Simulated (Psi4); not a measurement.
**Single-point calculation of SiH$_{4}$O$_{3}$ (charge +1) (part 1 of 2)**

The run: single-point calculation of SiH$_{4}$O$_{3}$, charge +1, multiplicity 2. Method and program: CCSD/cc-pVDZ, UHF (Psi4 1.11).

The geometry is that of the parent species in another charge or spin state. The geometry comes from this level: PBE0-D4/def2-TZVP.

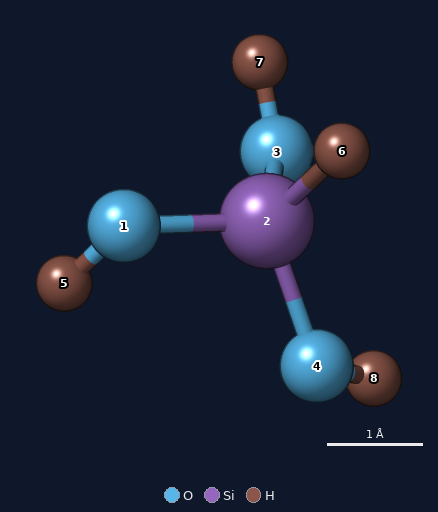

**Figure 1.** The input geometry (ball-and-stick view, seen at a tilt; atoms are numbered from 1 in the order of the input).

### The input (h4o3si.in)
```
memory 1600 MB

molecule {
  1 2
  O      0.057900     1.618800    -0.225000
  Si    -0.171600     0.082600     0.269200
  O      1.169300    -0.861100     0.196500
  O     -1.250800    -0.639700    -0.721300
  H      0.176800     1.769800    -1.164500
  H     -0.642800     0.209400     1.662000
  H      1.894900    -0.655000     0.786800
  H     -1.141700    -1.581700    -0.859700
  units angstrom
  symmetry c1
}

set basis cc-pVDZ
set reference uhf
set puream true
set scf_type pk
set num_frozen_docc 8
set maxiter 100

energy("ccsd")
print_variables()
```

Run on 1 thread of Intel Xeon @ 2.60GHz (Ice Lake), 24 GiB of memory available, shared host.

Command:
```bash
psi4 -i h4o3si.in -o h4o3si.out -n 1
```

### Output
```
Psi4 1.11 release

   => Loading Basis Set <=

    Name: CC-PVDZ
    Role: ORBITAL
    Keyword: BASIS

         ---------------------------------------------------------
                                   SCF
                              UHF Reference
                        1 Threads,   1525 MiB Core
         ---------------------------------------------------------

  ==> Geometry <==

    Molecular point group: c1
    Full point group: C1

    Geometry (in Angstrom), charge = 1, multiplicity = 2:

       Center              X                  Y                   Z               Mass
    ------------   -----------------  -----------------  -----------------  -----------------
         O            0.119016285558     1.569560934550    -0.174574621075    15.994914619570
         SI          -0.110483714442     0.033360934550     0.319625378925    27.976926534650
         O            1.230416285558    -0.910339065450     0.246925378925    15.994914619570
         O           -1.189683714442    -0.688939065450    -0.670874621075    15.994914619570
         H            0.237916285558     1.720560934550    -1.114074621075     1.007825032230
         H           -0.581683714442     0.160160934550     1.712425378925     1.007825032230
         H            1.956016285558    -0.704239065450     0.837225378925     1.007825032230
         H           -1.080583714442    -1.630939065450    -0.809274621075     1.007825032230

  Running in c1 symmetry.

  Rotational constants: A =      0.24231  B =      0.21965  C =      0.13324 [cm^-1]
  Rotational constants: A =   7264.32324  B =   6585.05901  C =   3994.55301 [MHz]
  Nuclear repulsion =  189.250122371776172

  Charge       = 1
  Multiplicity = 2
  Electrons    = 41
  Nalpha       = 21
  Nbeta        = 20

  ==> Algorithm <==

  SCF Algorithm Type is PK.
  DIIS enabled.
  MOM disabled.
  Fractional occupation disabled.
  Guess Type is SAD.
  Energy threshold   = 1.00e-08
  Density threshold  = 1.00e-08
  Integral threshold = 1.00e-12

  ==> Primary Basis <==

  Basis Set: CC-PVDZ
    Blend: CC-PVDZ
    Number of shells: 38
    Number of basis functions: 80
    Number of Cartesian functions: 84
    Spherical Harmonics?: true
    Max angular momentum: 2

  ==> Integral Setup <==

  Using in-core PK algorithm.
   Calculation information:
      Number of atoms:                   8
      Number of AO shells:              38
      Number of primitives:            136
      Number of atomic orbitals:        84
      Number of basis functions:        80

      Integral cutoff                 1.00e-12
      Number of threads:                 1

  Performing in-core PK
  Using 10500840 doubles for integral storage.
  We computed 271201 shell quartets total.
  Whereas there are 274911 unique shell quartets.

  ==> DiskJK: Disk-Based J/K Matrices <==

    J tasked:                  Yes
    K tasked:                  Yes
    wK tasked:                  No
    Memory [MiB]:             1144
    Schwarz Cutoff:          1E-12

  Minimum eigenvalue in the overlap matrix is 2.0061844725E-02.
  Reciprocal condition number of the overlap matrix is 4.9959632406E-03.
    Using symmetric orthogonalization.

  ==> Pre-Iterations <==

  SCF Guess: Superposition of Atomic Densities via on-the-fly atomic UHF (no occupation information).

   -------------------------
    Irrep   Nso     Nmo
   -------------------------
     A         80      80
   -------------------------
    Total      80      80
   -------------------------

  ==> Iterations <==

                        Total Energy        Delta E     RMS |[F,P]|

   @UHF iter SAD:  -514.92603661569024   -5.14926e+02   0.00000e+00
   @UHF iter   1:  -515.37840053509785   -4.52364e-01   7.71061e-03 ADIIS/DIIS
   @UHF iter   2:  -515.50321699269045   -1.24816e-01   4.94779e-03 ADIIS/DIIS
   @UHF iter   3:  -515.56167802446771   -5.84610e-02   7.29019e-04 ADIIS/DIIS
   @UHF iter   4:  -515.56524991001822   -3.57189e-03   2.68019e-04 ADIIS/DIIS
   @UHF iter   5:  -515.56585811314403   -6.08203e-04   1.45783e-04 ADIIS/DIIS
   @UHF iter   6:  -515.56607854518688   -2.20432e-04   7.74092e-05 DIIS
   @UHF iter   7:  -515.56616781681100   -8.92716e-05   4.12439e-05 DIIS
   @UHF iter   8:  -515.56621094251932   -4.31257e-05   2.84666e-05 DIIS
   @UHF iter   9:  -515.56623593811901   -2.49956e-05   2.43946e-05 DIIS
   @UHF iter  10:  -515.56625998322659   -2.40451e-05   1.71490e-05 DIIS
   @UHF iter  11:  -515.56627412295290   -1.41397e-05   1.68020e-05 DIIS
   @UHF iter  12:  -515.56627654056081   -2.41761e-06   1.73978e-05 DIIS
   @UHF iter  13:  -515.56626620642191    1.03341e-05   1.24197e-05 DIIS
   @UHF iter  14:  -515.56626391440943    2.29201e-06   6.86721e-06 DIIS
   @UHF iter  15:  -515.56626530081360   -1.38640e-06   3.51942e-06 DIIS
   @UHF iter  16:  -515.56626594180125   -6.40988e-07   1.65893e-06 DIIS
   @UHF iter  17:  -515.56626604874032   -1.06939e-07   1.04985e-06 DIIS
   @UHF iter  18:  -515.56626609375110   -4.50108e-08   6.87141e-07 DIIS
   @UHF iter  19:  -515.56626611591651   -2.21654e-08   4.59507e-07 DIIS
   @UHF iter  20:  -515.56626612217372   -6.25721e-09   2.61579e-07 DIIS
   @UHF iter  21:  -515.56626612322009   -1.04637e-09   1.22225e-07 DIIS
   @UHF iter  22:  -515.56626612368723   -4.67139e-10   7.92489e-08 DIIS
   @UHF iter  23:  -515.56626612394416   -2.56932e-10   5.28647e-08 DIIS
   @UHF iter  24:  -515.56626612397656   -3.24007e-11   2.79798e-08 DIIS
   @UHF iter  25:  -515.56626612399964   -2.30784e-11   1.93836e-08 DIIS
   @UHF iter  26:  -515.56626612401089   -1.12550e-11   1.10977e-08 DIIS
   @UHF iter  27:  -515.56626612401601   -5.11591e-12   4.35206e-09 DIIS
  Energy and wave function converged.

  ==> Post-Iterations <==

   @Spin Contamination Metric:   4.871997066E-02
   @S^2 Expected:                7.500000000E-01
   @S^2 Observed:                7.987199707E-01
   @S   Expected:                5.000000000E-01
   @S   Observed:                5.000000000E-01

    Orbital Energies [Eh]
    ---------------------

    Alpha Occupied:

       1A    -69.128712     2A    -20.859365     3A    -20.846152
       4A    -20.786512     5A     -6.469408     6A     -4.579799
       7A     -4.575745     8A     -4.575383     9A     -1.650378
      10A     -1.618730    11A     -1.567066    12A     -1.063872
      13A     -0.985607    14A     -0.963726    15A     -0.910499
      16A     -0.855555    17A     -0.824357    18A     -0.817167
      19A     -0.807530    20A     -0.761763    21A     -0.732898

    Alpha Virtual:

      22A     -0.037516    23A     -0.027491    24A     -0.009491
      25A      0.020857    26A      0.051114    27A      0.054626
      28A      0.115904    29A      0.186904    30A      0.286041
      31A      0.295971    32A      0.308392    33A      0.342042
      34A      0.369163    35A      0.406569    36A      0.638383
      37A      0.643840    38A      0.671980    39A      0.734135
      40A      0.745677    41A      0.759108    42A      0.972824
      43A      1.019006    44A      1.034893    45A      1.084607
      46A      1.111799    47A      1.139907    48A      1.165649
      49A      1.201915    50A      1.244352    51A      1.272127
      52A      1.350742    53A      1.400631    54A      1.403712
      55A      1.435960    56A      1.494330    57A      1.513688
      58A      1.590497    59A      1.836517    60A      1.864146
      61A      1.917356    62A      2.015497    63A      2.206674
      64A      2.226221    65A      2.262018    66A      2.689284
      67A      2.762847    68A      2.873196    69A      2.939671
      70A      2.956647    71A      2.977961    72A      3.020735
      73A      3.036918    74A      3.079965    75A      3.177489
      76A      3.229179    77A      3.263592    78A      3.765219
      79A      3.782776    80A      3.830010

    Beta Occupied:

       1A    -69.129896     2A    -20.844905     3A    -20.832535
       4A    -20.784676     5A     -6.471578     6A     -4.578743
       7A     -4.577757     8A     -4.577296     9A     -1.610927
      10A     -1.575551    11A     -1.557167    12A     -1.027147
      13A     -0.967026    14A     -0.933783    15A     -0.825581
      16A     -0.807467    17A     -0.780773    18A     -0.755104
      19A     -0.726567    20A     -0.677325

    Beta Virtual:

      21A     -0.389133    22A     -0.024927    23A     -0.018129
      24A     -0.001609    25A      0.045612    26A      0.057009
      27A      0.066545    28A      0.127692    29A      0.212277
      30A      0.285744    31A      0.290508    32A      0.311101
      33A      0.350453    34A      0.397827    35A      0.420260
      36A      0.642784    37A      0.649547    38A      0.674878
      39A      0.742380    40A      0.753709    41A      0.808769
      42A      0.997274    43A      1.045076    44A      1.058295
      45A      1.108939    46A      1.120920    47A      1.162004
      48A      1.179383    49A      1.223095    50A      1.251571
      51A      1.309576    52A      1.364914    53A      1.402932
      54A      1.421800    55A      1.454391    56A      1.512288
      57A      1.525331    58A      1.603883    59A      1.868494
      60A      1.882933    61A      1.943482    62A      2.025477
      63A      2.215327    64A      2.234515    65A      2.264791
      66A      2.711316    67A      2.793128    68A      2.897149
      69A      2.956933    70A      2.974474    71A      2.997534
      72A      3.036194    73A      3.055788    74A      3.084663
      75A      3.197789    76A      3.240373    77A      3.271857
      78A      3.774309    79A      3.794064    80A      3.833691

    Final Occupation by Irrep:
              A
    DOCC [    20 ]
    SOCC [     1 ]
    NA   [    21 ]
    NB   [    20 ]

  @UHF Final Energy:  -515.56626612401601

   => Energetics <=

    Nuclear Repulsion Energy =            189.2501223717761718
    One-Electron Energy =               -1080.2107489086222358
    Two-Electron Energy =                 375.3943604128301672
    Total Energy =                       -515.5662661240160105

  UHF NO Occupations:
  HONO-2 :   19  A 1.9923925
  HONO-1 :   20  A 1.9839862
  HONO-0 :   21  A 1.0000000
  LUNO+0 :   22  A 0.0160138
  LUNO+1 :   23  A 0.0076075
  LUNO+2 :   24  A 0.0002935
  LUNO+3 :   25  A 0.0001831

Computation Completed

Properties will be evaluated at   0.000000,   0.000000,   0.000000 [a0]

Properties computed using the SCF density matrix

 Multipole Moments:

 ------------------------------------------------------------------------------------
     Multipole            Electronic (a.u.)      Nuclear  (a.u.)        Total (a.u.)
 ------------------------------------------------------------------------------------

 L = 1.  Multiply by 2.5417464519 to convert [e a0] to [Debye]
 Dipole X            :         -0.1772713            0.4967788            0.3195074
 Dipole Y            :         -0.2070038           -0.4254544           -0.6324581
 Dipole Z            :          0.4130538            0.5912309            1.0042847
 Magnitude           :                                                    1.2290956

 ------------------------------------------------------------------------------------

	total time  =          5 seconds =       0.08 minutes
 MINTS: Wrapper to libmints.

   Calculation information:
      Number of threads:                 1
      Number of atoms:                   8
      Number of AO shells:              38
      Number of SO shells:              38
      Number of primitives:            136
      Number of atomic orbitals:        84
      Number of basis functions:        80

      Number of irreps:                  1
      Integral cutoff                 1.00e-12
      Number of functions per irrep: [  80 ]

 OEINTS: Overlap, kinetic, potential, dipole, and quadrupole integrals
         stored in file 35.

      Computing two-electron integrals...done
      Computed 5118933 non-zero two-electron integrals.
        Stored in file 33.

	Wfn Parameters:
	--------------------
	Wavefunction         = CCSD
	Number of irreps     = 1
	Number of MOs        = 80
	Number of active MOs = 72
	AO-Basis             = NONE
	Semicanonical        = false
	Reference            = UHF
	Print Level          = 1
```

Timing: the Psi4 run behind this (8 atoms in its input) took 96 s of wall time on one thread of Intel Xeon at 2.6 GHz (Ice Lake). The machine was shared with other jobs.
